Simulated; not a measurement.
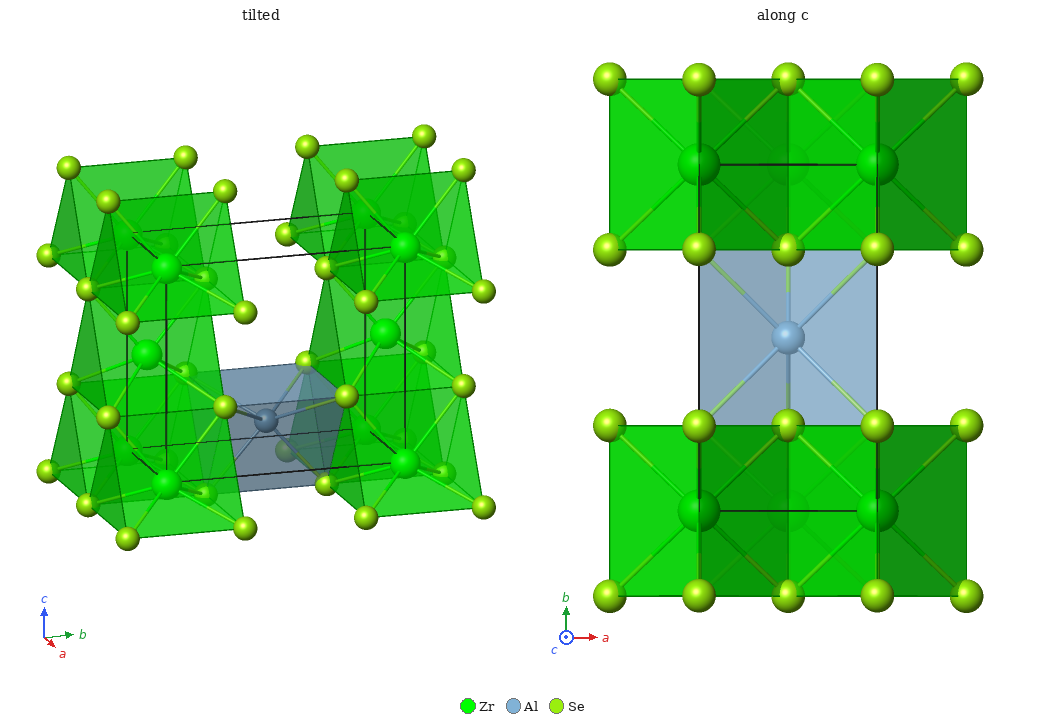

We look at a polyhedral model of the crystal slightly off an axis and along the c axis. The parallelepiped is the conventional unit cell. Some neighbours outside the box are added. Cell: a = 3.65 Å, b = 7.09 Å, c = 6.35 Å, α = 90.00°, β = 90.00°, γ = 90.00°.

The model was built from a structure type filled with these elements by a generator (whether the compound takes this form wasn't checked). Earlier steps of the study, as a rule a relaxation of our own, may have changed the cell and positions, so they can lie some per cent off the listed ones. A calculation with the program used it as input.

Q: Give a description of the structure.

A: The stoichiometry is Zr₂AlSe₄. Space group Pmm2 (No. 25), lattice primitive orthorhombic. One cell contains 2 Zr, 1 Al, 4 Se, 7 atoms in all. The polyhedra are AlSe6 trigonal prisms and ZrSe6 trigonal prisms; they share corners and edges. The Zr atoms are each bonded to six Se in a trigonal prismatic arrangement at about 2.7 to 2.8 Å. Al is coordinated by six Se in a trigonal prismatic arrangement at about 2.7 to 2.8 Å. Se takes two kinds of site: 2h with three Zr and one Al (about 2.7 Å to Zr, 2.7 Å to Al); 2g with three Zr and two Al in a distorted square pyramidal arrangement (about 2.8 Å to Zr, 2.8 Å to Al). Not all metal-metal contacts are counted. The bonds build a three-dimensional framework.

Run with DFT PBE, scalar-relativistic, plane waves, PAW and these settings: E_cut = 420 eV, 10×6×6 k-mesh, Gaussian smearing of 0.1 eV, no spin polarisation.

Q: Does it come out as a metal, or with a gap?

A: A metal: bands cross the Fermi level.

Q: What charge does Bader's analysis assign to each element?

A: Zr +1.50 to +1.61 e; Al +1.46 e; Se -1.19 to -1.10 e.

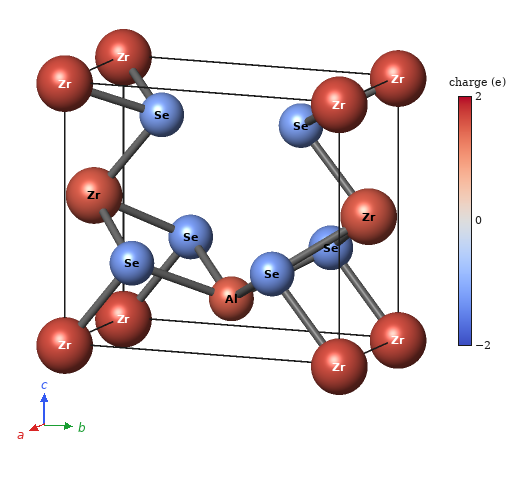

The atoms coloured by those charges. The run's cell of 7 atoms is drawn.

Q: Is this an equilibrium geometry for the method given?

A: Yes. The largest force is 0.01 eV/Å. The pressure is 0.0 GPa, close to zero.
